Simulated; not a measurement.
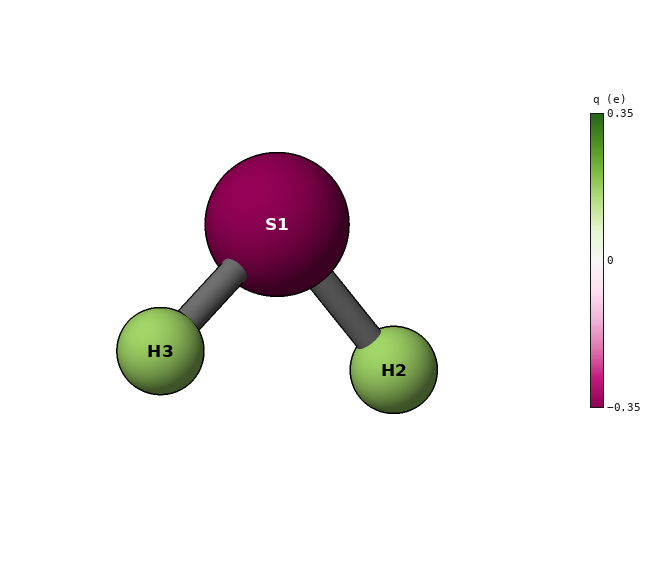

Atoms are coloured by their Mulliken charges. The computed structure is the end point of a PBE0-D4/def2-TZVP optimisation. Properties computed with RKS PBE0-D4/def2-TZVP.

Give the Mulliken charges atom by atom.

```json
{"atom": "S1", "value (e)": "−0.35"}
{"atom": "H2", "value (e)": "0.17"}
{"atom": "H3", "value (e)": "0.17"}
```

Mulliken values depend strongly on the basis set and can even reverse the polarity of a bond.

A run of the PBE0-D4/def2-TZVP vibrational analysis behind this (3 atoms in its input) took 1.2 s of wall time on 4 threads of Arm Neoverse N1. The host was shared with other jobs. The program was a development build.
